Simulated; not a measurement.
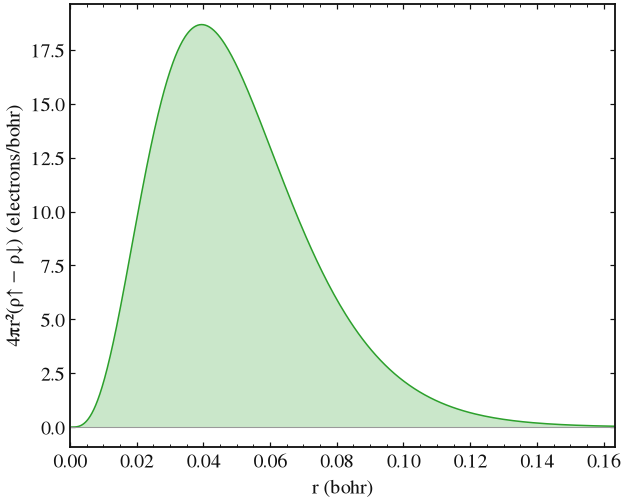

The Np⁸⁸⁺ ion; electrons: [He] 2s2 2p1 (high spin). Level of theory: scalar-relativistic Kohn-Sham, PBEsol, spin-polarised, spherical densities, point nucleus. Computed with the in-house radial solver.

The plot shows the radial spin density.

Describe it and give its main numbers.

Answer. The curve integrates to 1 unpaired electron, held by 2p (+1). Its largest value, 18.7 electrons/bohr, lies near r = 0.039 bohr. Regions of the opposite sign are negligible.

Timing: the run behind this took 0.08 s (wall time) on one thread (processor not recorded).
